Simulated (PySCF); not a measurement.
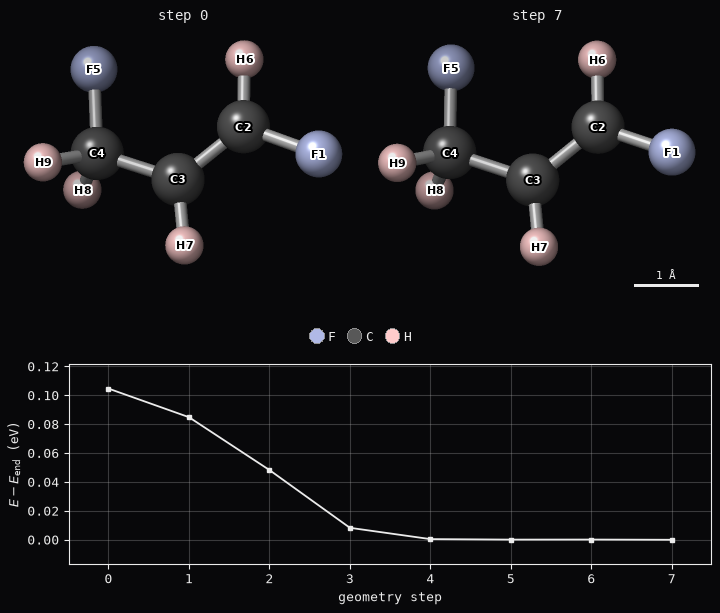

First and last geometry of a relaxation of C3H4F2, with the history of the run. Style: ball-and-stick. Shown at a tilt.

The start comes from GFN2-xTB. Its atoms were then displaced at random by about 0.01 Å.

Computed with PBE0-D3(BJ)/def2-SVP geometry optimisation, gas phase (PySCF). 

What do the curves and the structures tell?

Answer. It converged. After 7 geometry steps the energy has fallen by 0.105 eV. The largest move after the best rigid fit is that of F5, 0.055 Å. By element the largest moves are F 0.055 Å, H 0.032 Å, C 0.030 Å. Near-neighbour distances that change, for instance: C3–C4 1.442 → 1.490 Å, F1–C2 1.370 → 1.329 Å, C4–H9 1.129 → 1.106 Å, C2–H6 1.089 → 1.093 Å. Bond angles that change, for instance: F5–C4–H8 105.3° → 108.5°, C3–C4–F5 114.1° → 111.4°. Cost: 18 s on 1 thread of Arm Neoverse V2, on a shared host.
